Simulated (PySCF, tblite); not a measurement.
# C6H10O: Lewis adducts, part 3 of 4

tblite 0.8.0 and PySCF 2.14.0. Atoms count from 0. The steps go on from the part before.

## (15) Single point (C₆H₁₁O−, C=C(C)[C@H]([O-])CC): wB97X-D3(BJ)/ma-def2-SVP

Geometry: PBE0-D3(BJ)/ma-def2-SVP.

What the job is given:

```
{"job": {"kind": "sp", "xc": "wB97X", "basis": "ma-def2-SVP", "d3": "d3bj", "grid": 2}, "charge": -1, "multiplicity": 1}
C     -1.983370     1.377427    -0.503040
C     -1.242496     0.418190     0.067903
C     -1.809551    -0.922265     0.443079
C      0.240803     0.710027     0.382926
O      0.663912     1.922687     0.088064
C      1.108607    -0.413698    -0.277783
C      2.577625    -0.221455     0.053710
H     -1.479430     2.321844    -0.737541
H     -3.049446     1.243855    -0.724976
H     -2.912465    -0.920217     0.439301
H     -1.468087    -1.224999     1.448741
H     -1.472372    -1.713091    -0.250274
H      0.959362    -0.331838    -1.371086
H      0.777305    -1.425251     0.028987
H      2.759467    -0.382289     1.131636
H      2.847897     0.821837    -0.174055
H      3.236683    -0.907997    -0.507095
H      0.289749     0.452958     1.506117
```

What it wrote:

```text
coarse grid: 14424 points
cycle   1  E = -310.1485041360  dE =  8.585e-01  |g| = 9.219e-01  |ddm| = 4.820e+00
cycle   2  E = -308.9603556307  dE =  1.188e+00  |g| = 2.229e+00  |ddm| = 7.070e+02
cycle   3  E = -310.3310911829  dE = -1.371e+00  |g| = 2.306e-01  |ddm| = 7.047e+02
cycle   4  E = -310.3451104128  dE = -1.402e-02  |g| = 1.052e-01  |ddm| = 1.778e+00
cycle   5  E = -310.3478263343  dE = -2.716e-03  |g| = 1.872e-02  |ddm| = 1.110e+00
cycle   6  E = -310.3479577289  dE = -1.314e-04  |g| = 1.018e-02  |ddm| = 6.089e-01
cycle   7  E = -310.3479909954  dE = -3.327e-05  |g| = 2.991e-03  |ddm| = 2.174e-01
cycle   8  E = -310.3479960908  dE = -5.095e-06  |g| = 8.234e-04  |ddm| = 1.361e-01
final grid: 137552 points
cycle   9  E = -310.3957461486  dE = -2.306e-05  |g| = 5.829e-03  |ddm| = 6.935e-02
cycle  10  E = -310.3957433126  dE =  2.836e-06  |g| = 7.267e-03  |ddm| = 5.278e-02
cycle  11  E = -310.3957530306  dE = -9.718e-06  |g| = 3.949e-04  |ddm| = 3.361e-02
cycle  12  E = -310.3957530787  dE = -4.808e-08  |g| = 1.838e-04  |ddm| = 4.115e-03
cycle  13  E = -310.3957530924  dE = -1.375e-08  |g| = 4.503e-05  |ddm| = 2.773e-03
cycle  14  E = -310.3957530936  dE = -1.190e-09  |g| = 2.221e-05  |ddm| = 9.307e-04
converged SCF energy = -310.3957530936
```

It took 14 s on 1 thread of Intel Xeon Platinum 8488C, shared host; peak memory 0.95 GiB.

## (16) Single point (C₆H₁₁O−, C=C(C)[C@H]([O-])CC): wB97X-D3(BJ)/ma-def2-SVP in dichloromethane

Geometry: PBE0-D3(BJ)/ma-def2-SVP.

Settings changed since step 15:

```diff
@@ -1,2 +1,2 @@
-{"job": {"kind": "sp", "xc": "wB97X", "basis": "ma-def2-SVP", "d3": "d3bj", "grid": 2}, "charge": -1, "multiplicity": 1}
+{"job": {"kind": "sp", "xc": "wB97X", "basis": "ma-def2-SVP", "d3": "d3bj", "grid": 2, "solvent": "dichloromethane"}, "charge": -1, "multiplicity": 1}
 C     -1.983370     1.377427    -0.503040
```

What it wrote:

```text
final grid: 137552 points
cycle   1  E = -310.4853453343  dE = -4.689e-03  |g| = 4.618e-02  |ddm| = 2.829e+00
cycle   2  E = -310.4856848810  dE = -3.395e-04  |g| = 4.689e-02  |ddm| = 4.699e-01
cycle   3  E = -310.4861143107  dE = -4.294e-04  |g| = 7.198e-03  |ddm| = 1.733e-01
cycle   4  E = -310.4861462029  dE = -3.189e-05  |g| = 3.721e-03  |ddm| = 1.234e-01
cycle   5  E = -310.4861522550  dE = -6.052e-06  |g| = 7.749e-04  |ddm| = 4.785e-02
cycle   6  E = -310.4861526333  dE = -3.782e-07  |g| = 3.156e-04  |ddm| = 1.100e-02
cycle   7  E = -310.4861527011  dE = -6.787e-08  |g| = 1.274e-04  |ddm| = 4.494e-03
cycle   8  E = -310.4861527172  dE = -1.609e-08  |g| = 3.598e-05  |ddm| = 2.776e-03
cycle   9  E = -310.4861527185  dE = -1.239e-09  |g| = 1.583e-05  |ddm| = 8.794e-04
converged SCF energy = -310.4861527185
```

Run time: 14 s. Hardware: 1 thread of Intel Xeon Platinum 8488C, shared host; peak memory 1.1 GiB.

## (17) Relaxing the molecule with GFN2-xTB

This step treats C6H10FO−, `CC/C([O-])=C(\C)CF`.

What the job is given:

```
{"job": {"kind": "relax", "xc": "GFN2-xTB", "basis": "xTB"}, "charge": -1, "multiplicity": 1}
C     -1.997800     1.541300    -0.071400
C     -1.246800     0.466000    -0.023300
C     -1.772800    -0.943300     0.072600
C      0.254300     0.686100    -0.022800
O      0.729700     1.782900     0.018000
C      1.131100    -0.557000    -0.034600
C      2.624200    -0.232800    -0.011800
H     -1.545700     2.548000    -0.109800
H     -3.095400     1.466800    -0.073700
H     -2.897800    -0.922200     0.059800
H     -1.482400    -1.458100     0.982300
H     -1.460700    -1.562200    -0.776200
H      0.862600    -1.139200    -0.906400
H      0.862400    -1.204000     0.812600
H      2.887300     0.327200     0.912900
H      2.899800     0.398900    -0.830800
H      3.222100    -1.154900    -0.038100
F     -1.882500     1.606400    -1.426100
```

What it wrote:

```text
step      E/eV     max force
  0    -729.51532   13.933
  1    -731.31751    6.168
  2    -732.05314    3.081
  3    -732.44300    1.472
  4    -732.56943    0.968
  5    -732.65606    0.608
  6    -732.67463    0.490
  7    -732.69148    0.340
  8    -732.70562    0.388
  9    -732.72002    0.320
 10    -732.73100    0.308
 11    -732.73996    0.278
 12    -732.74760    0.247
 13    -732.75549    0.259
 14    -732.76403    0.218
 15    -732.77246    0.210
 16    -732.77961    0.220
 17    -732.78539    0.177
 18    -732.79046    0.143
 19    -732.79499    0.158
 20    -732.79845    0.131
 21    -732.80094    0.106
 22    -732.80316    0.130
 23    -732.80582    0.141
 24    -732.80927    0.170
 25    -732.81331    0.140
 26    -732.81726    0.150
 27    -732.82090    0.166
 28    -732.82453    0.153
 29    -732.82831    0.137
 30    -732.83198    0.145
 31    -732.83520    0.120
 32    -732.83796    0.112
 33    -732.84051    0.117
 34    -732.84303    0.133
 35    -732.84530    0.116
 36    -732.84660    0.144
 37    -732.84798    0.077
 38    -732.84861    0.064
 39    -732.84903    0.045
 40    -732.84937    0.041
 41    -732.84970    0.043
 42    -732.85004    0.049
 43    -732.85044    0.047
 44    -732.85080    0.044
 45    -732.85106    0.039
 46    -732.85123    0.037
 47    -732.85142    0.038
 48    -732.85163    0.050
 49    -732.85182    0.037
 50    -732.85193    0.027
 51    -732.85200    0.022
 52    -732.85208    0.029
 53    -732.85217    0.035
 54    -732.85228    0.025
 55    -732.85237    0.026
 56    -732.85246    0.027
 57    -732.85258    0.039
 58    -732.85272    0.042
 59    -732.85286    0.036
 60    -732.85298    0.042
 61    -732.85313    0.042
 62    -732.85334    0.058
 63    -732.85362    0.066
 64    -732.85385    0.041
 65    -732.85395    0.017
 66    -732.85398    0.011
 67    -732.85400    0.013
 68    -732.85402    0.016
 69    -732.85405    0.021
 70    -732.85408    0.021
 71    -732.85412    0.016
 72    -732.85416    0.016
 73    -732.85419    0.015
 74    -732.85422    0.014
 75    -732.85426    0.015
 76    -732.85433    0.022
 77    -732.85441    0.024
 78    -732.85448    0.016
 79    -732.85452    0.014
 80    -732.85454    0.013
 81    -732.85457    0.016
 82    -732.85460    0.014
 83    -732.85462    0.008
```

Along the way: (not every step is listed)

| step | energy from step 0 (eV) | largest force (eV/Å) |
| --- | --- | --- |
| 0 | 0.0000 | 13.9331 |
| 1 | -1.8022 | 6.1676 |
| 2 | -2.5378 | 3.0807 |
| 3 | -2.9277 | 1.4719 |
| 4 | -3.0541 | 0.9680 |
| 5 | -3.1407 | 0.6080 |
| 6 | -3.1593 | 0.4895 |
| 7 | -3.1762 | 0.3400 |
| 8 | -3.1903 | 0.3882 |
| 15 | -3.2571 | 0.2098 |
| 22 | -3.2878 | 0.1302 |
| 29 | -3.3130 | 0.1373 |
| 36 | -3.3313 | 0.1443 |
| 43 | -3.3351 | 0.0475 |
| 50 | -3.3366 | 0.0266 |
| 57 | -3.3373 | 0.0386 |
| 64 | -3.3385 | 0.0412 |
| 71 | -3.3388 | 0.0161 |
| 78 | -3.3392 | 0.0157 |
| 79 | -3.3392 | 0.0145 |
| 80 | -3.3392 | 0.0129 |
| 81 | -3.3392 | 0.0157 |
| 82 | -3.3393 | 0.0142 |
| 83 | -3.3393 | 0.0077 |

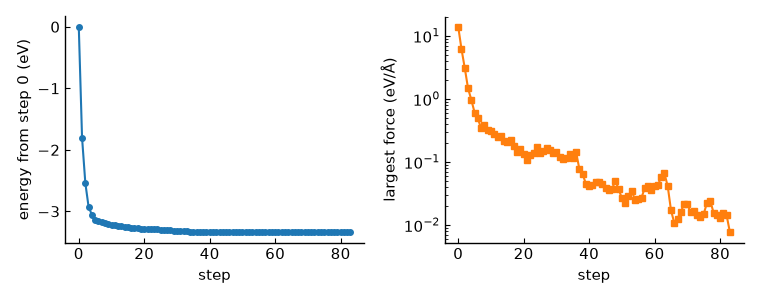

Energy and force, step by step.

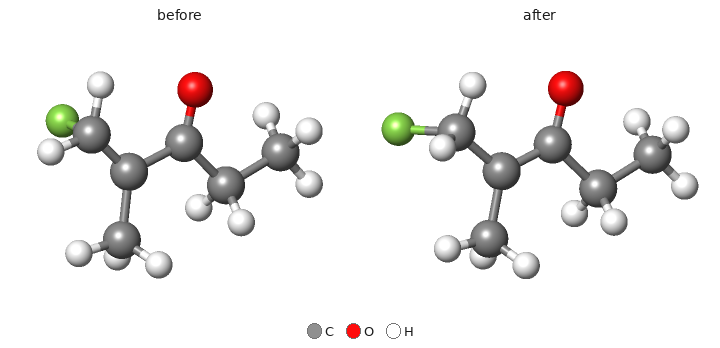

The geometry before (left) and after (right).

Close pairs (by a distance rule), those that changed most:

| bond | before (Å) | after (Å) | change (Å) |
| --- | --- | --- | --- |
| C0–C1 | 1.312 | 1.469 | +0.157 |
| C1–C3 | 1.517 | 1.378 | -0.139 |
| C0–F17 | 1.361 | 1.446 | +0.085 |
| C3–O4 | 1.196 | 1.260 | +0.064 |
| C2–H9 | 1.125 | 1.091 | -0.035 |
| C3–C5 | 1.521 | 1.551 | +0.030 |
| C6–H14 | 1.113 | 1.088 | -0.025 |
| C6–H15 | 1.070 | 1.087 | +0.017 |

The next job starts from the end point, and lists it.

## (18) Vibrational analysis with GFN2-xTB

What the job is given:

```
{"job": {"kind": "ir", "xc": "GFN2-xTB", "basis": "xTB"}, "charge": -1, "multiplicity": 1}
C     -2.007942     1.585631    -0.241443
C     -1.102393     0.434337    -0.130055
C     -1.724851    -0.937186    -0.084681
C      0.255978     0.659570    -0.071750
O      0.818990     1.787062    -0.069468
C      1.142829    -0.607636     0.043679
C      2.622633    -0.257404     0.085555
H     -1.432899     2.511870    -0.186044
H     -2.840610     1.593213     0.481361
H     -2.811557    -0.846318    -0.087707
H     -1.438528    -1.497477     0.814905
H     -1.446142    -1.554418    -0.947443
H      0.939677    -1.262604    -0.809600
H      0.867237    -1.154890     0.951890
H      2.819380     0.400176     0.929147
H      2.898397     0.279620    -0.818944
H      3.243760    -1.152364     0.175150
F     -2.712512     1.668685    -1.501302
```

What it wrote:

```text
mode    cm-1     km/mol
  1      18.3      0.83
  2      83.1      0.78
  3     102.9      7.66
  4     122.3      1.14
  5     160.6      0.75
  6     185.3      3.30
  7     203.1      4.77
  8     286.5      7.44
  9     326.7      2.10
 10     371.4     17.85
 11     510.0     10.84
 12     539.7     16.27
 13     578.0     40.96
 14     717.6    290.05
 15     768.0     17.23
 16     821.0     20.50
 17     909.2      1.15
 18     968.1      0.35
 19    1022.9     20.57
 20    1040.0      2.91
 21    1042.9      1.00
 22    1050.7     23.71
 23    1112.3     16.45
 24    1210.9     18.67
 25    1254.2      3.40
 26    1262.5    124.48
 27    1296.9     17.75
 28    1302.0     18.79
 29    1377.9     65.40
 30    1397.2      4.41
 31    1411.5     54.11
 32    1427.3     18.28
 33    1487.1      2.75
 34    1491.8      0.83
 35    1510.3      0.39
 36    1512.9      2.01
 37    1528.6      1.54
 38    1657.8    515.38
 39    2803.3    174.41
 40    2856.3    125.69
 41    2897.8     90.28
 42    2906.7     99.55
 43    2931.3     60.49
 44    2951.1    174.09
 45    2972.8     27.68
 46    2990.4     82.72
 47    3028.5     56.15
 48    3038.7     33.71
ZPE 379.493  H(298)-E 408.414  G(298)-E 287.470 kJ/mol  S 405.65 J/(mol K)
```

Which atoms move in the most intense modes:

| cm⁻¹ | km/mol | atoms |
| --- | --- | --- |
| 718 | 290.1 | C0 57 %, F17 22 % |
| 1262 | 124.5 | C1 56 %, C0 13 % |
| 1658 | 515.4 | C3 60 %, C1 22 %, O4 14 % |
| 2803 | 174.4 | H8 94 % |
| 2856 | 125.7 | H10 59 %, H11 32 % |
| 2898 | 90.3 | H11 58 %, H10 32 % |
| 2907 | 99.5 | H13 64 %, H12 25 % |
| 2951 | 174.1 | H16 87 % |

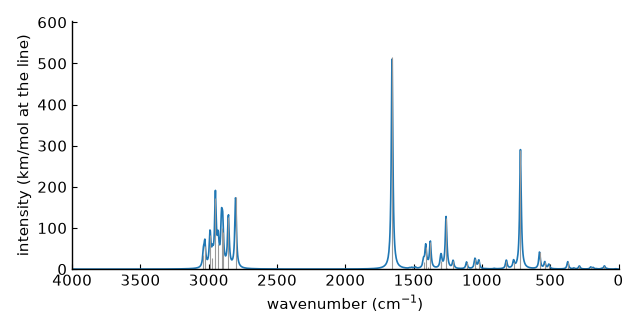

The infrared spectrum from these modes, unscaled. Lines are broadened to a width of 14 cm⁻¹ (Lorentzian).

## (19) Optimising the geometry at PBE0-D3(BJ)/ma-def2-SVP

This step treats C6H10FO−, `CC/C([O-])=C(\C)CF`.

Settings changed since step 18:

```diff
@@ -1,2 +1,2 @@
-{"job": {"kind": "ir", "xc": "GFN2-xTB", "basis": "xTB"}, "charge": -1, "multiplicity": 1}
+{"job": {"xc": "PBE0", "basis": "ma-def2-SVP", "d3": "d3bj", "grid": 1, "kind": "geom"}, "charge": -1, "multiplicity": 1}
 C     -2.007942     1.585631    -0.241443
```

What it wrote:

```text
step   0  E = -409.01158604  max force = 0.028719
step   1  E = -409.01428855  max force = 0.003430
step   2  E = -409.01450882  max force = 0.000704
step   3  E = -409.01462175  max force = 0.000905
step   4  E = -409.01464462  max force = 0.000360
step   5  E = -409.01468478  max force = 0.000963
step   6  E = -409.01468907  max force = 0.000946
step   7  E = -409.01468058  max force = 0.000382
step   8  E = -409.01467032  max force = 0.000416
step   9  E = -409.01466603  max force = 0.000537
step  10  E = -409.01466839  max force = 0.000201
optimisation converged
```

Wall time 2.8 min (1 thread of Intel Xeon Platinum 8488C, shared host); peak memory 0.82 GiB.

Along the way:

| step | energy from step 0 (eV) | largest force component (eV/Å) |
| --- | --- | --- |
| 0 | 0.0000 | 1.4768 |
| 1 | -0.0735 | 0.1764 |
| 2 | -0.0795 | 0.0362 |
| 3 | -0.0826 | 0.0465 |
| 4 | -0.0832 | 0.0185 |
| 5 | -0.0843 | 0.0495 |
| 6 | -0.0844 | 0.0486 |
| 7 | -0.0842 | 0.0196 |
| 8 | -0.0839 | 0.0214 |
| 9 | -0.0838 | 0.0276 |
| 10 | -0.0839 | 0.0103 |

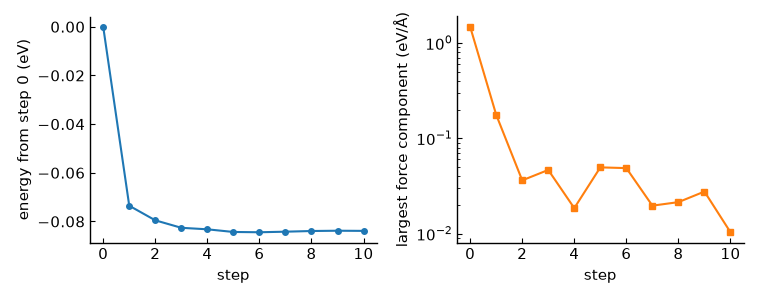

Energy and largest force along the relaxation.

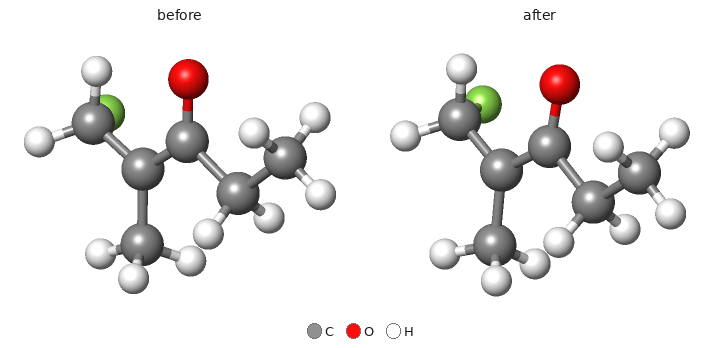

Before and after, at one scale.

Close pairs (by a distance rule), those that changed most:

| bond | before (Å) | after (Å) | change (Å) |
| --- | --- | --- | --- |
| C1–C3 | 1.378 | 1.408 | +0.030 |
| C0–F17 | 1.446 | 1.472 | +0.026 |
| C2–H11 | 1.097 | 1.112 | +0.015 |
| C0–C1 | 1.469 | 1.454 | -0.015 |
| C2–H9 | 1.091 | 1.106 | +0.015 |
| C6–H14 | 1.088 | 1.101 | +0.013 |
| C6–H15 | 1.087 | 1.100 | +0.013 |
| C5–H12 | 1.095 | 1.106 | +0.012 |

The final coordinates are the input of the step that follows.

| at the end point | value |
| --- | --- |
| point group (found at 0.08 Å tolerance) | C1 |
| rotational constants (GHz, main isotopes) | 3.636, 1.149, 0.941 |

## (20) Single point (C₆H₁₀FO−, CC/C([O-])=C(\C)CF): wB97X-D3(BJ)/ma-def2-SVP

Geometry: PBE0-D3(BJ)/ma-def2-SVP.

What the job is given:

```
{"job": {"kind": "sp", "xc": "wB97X", "basis": "ma-def2-SVP", "d3": "d3bj", "grid": 2}, "charge": -1, "multiplicity": 1}
C     -1.902573     1.690579    -0.434642
C     -1.103072     0.503445    -0.180052
C     -1.804538    -0.822560    -0.061728
C      0.298543     0.632433    -0.133767
O      0.955845     1.695689    -0.271736
C      1.105640    -0.658521     0.122343
C      2.596832    -0.415868     0.269271
H     -1.300408     2.598833    -0.289555
H     -2.837814     1.732815     0.156930
H     -2.869835    -0.668558     0.191104
H     -1.386145    -1.479027     0.724738
H     -1.804997    -1.428990    -0.994134
H      0.914183    -1.365130    -0.707183
H      0.712649    -1.165589     1.022586
H      2.802419     0.260893     1.112672
H      3.000398     0.080311    -0.625781
H      3.146142    -1.359634     0.432908
F     -2.418544     1.803979    -1.808069
```

What it wrote:

```text
coarse grid: 14888 points
cycle   1  E = -409.3530061507  dE =  9.797e-01  |g| = 9.411e-01  |ddm| = 5.411e+00
cycle   2  E = -409.2387102670  dE =  1.143e-01  |g| = 1.291e+00  |ddm| = 1.755e+01
cycle   3  E = -409.5443952149  dE = -3.057e-01  |g| = 1.211e-01  |ddm| = 1.433e+01
cycle   4  E = -409.5472474573  dE = -2.852e-03  |g| = 6.102e-02  |ddm| = 4.098e-01
cycle   5  E = -409.5480471523  dE = -7.997e-04  |g| = 1.275e-02  |ddm| = 3.649e-01
cycle   6  E = -409.5480887413  dE = -4.159e-05  |g| = 5.257e-03  |ddm| = 1.008e-01
cycle   7  E = -409.5480983198  dE = -9.578e-06  |g| = 1.386e-03  |ddm| = 6.844e-02
final grid: 143784 points
cycle   8  E = -409.6113801447  dE = -2.942e-05  |g| = 6.077e-03  |ddm| = 9.561e-02
cycle   9  E = -409.6113762796  dE =  3.865e-06  |g| = 7.952e-03  |ddm| = 3.238e-02
cycle  10  E = -409.6113878772  dE = -1.160e-05  |g| = 4.766e-04  |ddm| = 2.437e-02
cycle  11  E = -409.6113879480  dE = -7.080e-08  |g| = 2.910e-04  |ddm| = 2.719e-03
cycle  12  E = -409.6113879749  dE = -2.691e-08  |g| = 9.190e-05  |ddm| = 2.717e-03
cycle  13  E = -409.6113879787  dE = -3.764e-09  |g| = 3.767e-05  |ddm| = 9.571e-04
converged SCF energy = -409.6113879787
```

Run time: 15 s. Hardware: 1 thread of Intel Xeon Platinum 8488C, shared host; peak memory 0.96 GiB.

## (21) Single point (C6H10FO−, CC/C([O-])=C(\C)CF): wB97X-D3(BJ)/ma-def2-SVP in dichloromethane

Geometry: PBE0-D3(BJ)/ma-def2-SVP.

Settings changed since step 20:

```diff
@@ -1,2 +1,2 @@
-{"job": {"kind": "sp", "xc": "wB97X", "basis": "ma-def2-SVP", "d3": "d3bj", "grid": 2}, "charge": -1, "multiplicity": 1}
+{"job": {"kind": "sp", "xc": "wB97X", "basis": "ma-def2-SVP", "d3": "d3bj", "grid": 2, "solvent": "dichloromethane"}, "charge": -1, "multiplicity": 1}
 C     -1.902573     1.690579    -0.434642
```

What it wrote:

```text
final grid: 143784 points
cycle   1  E = -409.6917317956  dE = -2.885e-03  |g| = 3.649e-02  |ddm| = 1.702e+00
cycle   2  E = -409.6919623830  dE = -2.306e-04  |g| = 3.397e-02  |ddm| = 3.134e-01
cycle   3  E = -409.6921874583  dE = -2.251e-04  |g| = 7.787e-03  |ddm| = 1.043e-01
cycle   4  E = -409.6922122033  dE = -2.474e-05  |g| = 2.779e-03  |ddm| = 6.043e-02
cycle   5  E = -409.6922175873  dE = -5.384e-06  |g| = 6.761e-04  |ddm| = 3.170e-02
cycle   6  E = -409.6922179618  dE = -3.745e-07  |g| = 2.500e-04  |ddm| = 9.264e-03
cycle   7  E = -409.6922180318  dE = -7.003e-08  |g| = 1.247e-04  |ddm| = 5.251e-03
cycle   8  E = -409.6922180440  dE = -1.218e-08  |g| = 3.861e-05  |ddm| = 1.549e-03
cycle   9  E = -409.6922180452  dE = -1.159e-09  |g| = 2.271e-05  |ddm| = 2.942e-04
converged SCF energy = -409.6922180452
```

It took 16 s on 1 thread of Intel Xeon Platinum 8488C, shared host; peak memory 1.2 GiB.

(Continued in part 4 of 4.)
